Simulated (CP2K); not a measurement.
# PM6 run of BHCl2 (SMILES ClBCl)

What is the vertical singlet–triplet gap of BHCl2 at PM6? 

Program for the calculation: CP2K 2026.2.

1 further run of the same task is left out (set aside as unsound or not needed).

## Step 1: The system as given

BHCl2: 4 atoms, total charge 0, spin state singlet. SMILES: `ClBCl`. The coordinates come from a GFN2-xTB relaxation.

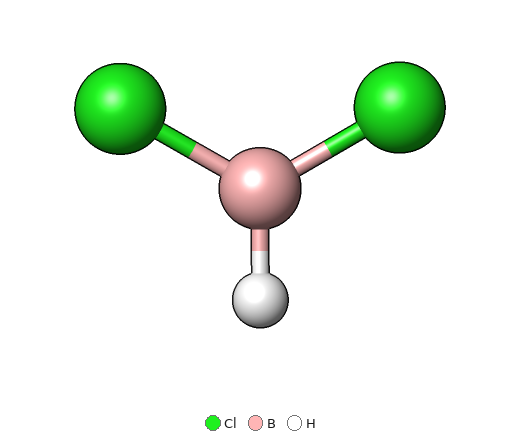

The structure, seen from a chosen angle (chlorine green, boron pink, hydrogen white).

## Step 2: A single-point energy at PM6

File run.inp:

```
&FORCE_EVAL
 METHOD QUICKSTEP
 &DFT
  &QS
   METHOD PM6
   EPS_DEFAULT 1.0E-10
   &SE
    &COULOMB
     CUTOFF [angstrom] 50
     RC_RANGE [angstrom] 0
    &END
    &EXCHANGE
     CUTOFF [angstrom] 50
     RC_RANGE [angstrom] 0
    &END
   &END
  &END
  &POISSON
   PERIODIC NONE
   POISSON_SOLVER ANALYTIC
  &END
  &SCF
   SCF_GUESS ATOMIC
   EPS_SCF 1.0E-07
   MAX_SCF 150
   ADDED_MOS 4
   &DIAGONALIZATION
    ALGORITHM STANDARD
   &END
   &MIXING
    METHOD DIRECT_P_MIXING
    ALPHA 0.4
   &END
  &END
  &PRINT
   &MOMENTS
    PERIODIC F
    REFERENCE COM
    MAX_MOMENT 1
   &END
   &MO ON
    ENERGIES T
    OCCUPATION_NUMBERS T
    NDIGITS 6
    &EACH
     QS_SCF 0
    &END
    ADD_LAST NUMERIC
   &END
   &HIRSHFELD OFF
   &END
  &END
 &END
 &SUBSYS
  &CELL
   ABC 18.9 17.8 17.3
   PERIODIC NONE
  &END
  &COORD
   Cl    -1.497150    -0.669100    -0.016060
   B      0.010160     0.117640    -0.055190
   Cl     1.368780    -0.598620     0.674810
   H      0.118210     1.150080    -0.603560
  &END
  &TOPOLOGY
   &CENTER_COORDINATES
   &END
  &END
 &END
&END

&GLOBAL
 PROJECT_NAME run
 RUN_TYPE ENERGY
 PRINT_LEVEL MEDIUM
&END
```

Command:

```
OMP_NUM_THREADS=1 cp2k.psmp -i run.inp > run.out 2>&1
```

Log:

```text
CP2K| version string:                                       CP2K version 2026.2
[...]
 GLOBAL| Method name                                                        CP2K
[...]
 GLOBAL| Run type                                                         ENERGY
[...]
                             - Atoms:                                          4
[...]
                             - Spherical basis functions:                     23
[...]
 Number of electrons:                                                         18
[...]
     1 P_Mix/Diag. 0.40E+00    0.0     0.77528904       -19.2802236573 -1.93E+01
[...]
    18 DIIS/Diag.  0.14E-06    0.0     0.00000010       -21.2999347449 -1.81E-13
  *** SCF run converged in    18 steps ***
  Core-core repulsion energy [eV]:                            593.44761003813460
  Core Hamiltonian energy [eV]:                              -903.93013311683160
  Two-electron integral energy [eV]:                         -538.23635476744721
  Electronic energy [eV]:                                   -1173.04831050055509
  Total energy [eV]:                                         -579.60070046242060
  Atomic reference energy [eV]:                               577.26050942372615
  Heat of formation [kcal/mol]:                               -53.96609165931683
[...]
 SE_DIPOLE| Moment [Debye]         -0.06435145      -0.66757601       0.33467555
 SE_DIPOLE| Derivative [a.u.]       0.00000000       0.00000000       0.00000000
 ENERGY| Total FORCE_EVAL ( QS ) energy [hartree]            -21.299934744875973
[...]
```

Wall time 0.99 s (1 thread of Intel Xeon Platinum 8488C (Sapphire Rapids), shared host); peak memory 0.19 GiB.

## Step 3: The triplet at the same level

File molecule.inp:

```
&GLOBAL
  PROJECT_NAME molecule
  RUN_TYPE ENERGY
  PRINT_LEVEL MEDIUM
&END GLOBAL

&FORCE_EVAL
  METHOD QS
  &DFT
    MULTIPLICITY 3
    UNRESTRICTED_KOHN_SHAM T
    &QS
      METHOD PM6
      EPS_DEFAULT 1.0E-10
      &SE
        &COULOMB
          CUTOFF [angstrom] 50
          RC_RANGE [angstrom] 0
        &END COULOMB
        &EXCHANGE
          CUTOFF [angstrom] 50
          RC_RANGE [angstrom] 0
        &END EXCHANGE
      &END SE
    &END QS
    &POISSON
      PERIODIC NONE
      POISSON_SOLVER ANALYTIC
    &END POISSON
    &SCF
      SCF_GUESS ATOMIC
      EPS_SCF 1.0E-07
      MAX_SCF 100
      ADDED_MOS 4
      &DIAGONALIZATION
        ALGORITHM STANDARD
      &END DIAGONALIZATION
      &MIXING
        METHOD DIRECT_P_MIXING
        ALPHA 0.4
      &END MIXING
    &END SCF
    &PRINT
      &MOMENTS
        PERIODIC F
        REFERENCE COM
        MAX_MOMENT 1
      &END MOMENTS
      &MO ON
        ENERGIES T
        OCCUPATION_NUMBERS T
        NDIGITS 6
        &EACH
          QS_SCF 0
        &END EACH
        ADD_LAST NUMERIC
      &END MO
      &HIRSHFELD OFF
      &END HIRSHFELD
    &END PRINT
  &END DFT
  &SUBSYS
    &CELL
      ABC 18.9 17.8 17.3
      PERIODIC NONE
    &END CELL
    &COORD
      Cl    -1.497150    -0.669100    -0.016060
      B      0.010160     0.117640    -0.055190
      Cl     1.368780    -0.598620     0.674810
      H      0.118210     1.150080    -0.603560
    &END COORD
    &TOPOLOGY
      &CENTER_COORDINATES
      &END CENTER_COORDINATES
    &END TOPOLOGY
  &END SUBSYS
&END FORCE_EVAL
```

Command:

```
OMP_NUM_THREADS=1 cp2k.psmp molecule.inp > molecule.out
```

Log:

```text
CP2K| version string:                                       CP2K version 2026.2
[...]
 GLOBAL| Method name                                                        CP2K
[...]
 GLOBAL| Run type                                                         ENERGY
[...]
                             - Atoms:                                          4
[...]
                             - Spherical basis functions:                     23
[...]
 Number of electrons:                                                         10
[...]
     1 P_Mix/Diag. 0.40E+00    0.0     0.58357854       -19.2802236573 -1.93E+01
[...]
    60 DIIS/Diag.  0.12E-06    0.0     0.00000006       -21.1531402327 -7.85E-13
  *** SCF run converged in    60 steps ***
  Core-core repulsion energy [eV]:                            593.44761003813460
  Core Hamiltonian energy [eV]:                              -890.63107814681621
  Two-electron integral energy [eV]:                         -556.84550106902429
  Electronic energy [eV]:                                   -1169.05382868132847
  Total energy [eV]:                                         -575.60621864319387
  Atomic reference energy [eV]:                               577.26050942372615
  Heat of formation [kcal/mol]:                                38.14885469486315
[...]
 SE_DIPOLE| Moment [Debye]         -0.12186423      -0.70323700       0.56508686
 SE_DIPOLE| Derivative [a.u.]       0.00000000       0.00000000       0.00000000
 ENERGY| Total FORCE_EVAL ( QS ) energy [hartree]            -21.153140232686386
[...]
```

Wall time 1.1 s (1 thread of Intel Xeon Platinum 8488C (Sapphire Rapids), shared host); peak memory 0.19 GiB.

## Step 4: Outcome

Level: PM6.

| quantity | value |
| --- | --- |
| singlet: total energy | -21.29993 Eh |
| singlet: dipole moment | 0.75 D |
| singlet: HOMO energy | -10.96 eV |
| singlet: LUMO energy | -0.53 eV |
| singlet: HOMO–LUMO gap | 10.43 eV |
| singlet: heat of formation | -54.0 kcal/mol |
| triplet: total energy | -21.15314 Eh |
| triplet: dipole moment | 0.91 D |
| triplet: HOMO energy (highest over α and β) | -7.01 eV |
| triplet: LUMO energy (lowest over α and β) | -4.45 eV |
| triplet: heat of formation | 38.1 kcal/mol |
| vertical energy of the triplet above the singlet | 3.994 eV |

At this shape the triplet lies 3.99 eV (92 kcal/mol) above the singlet.
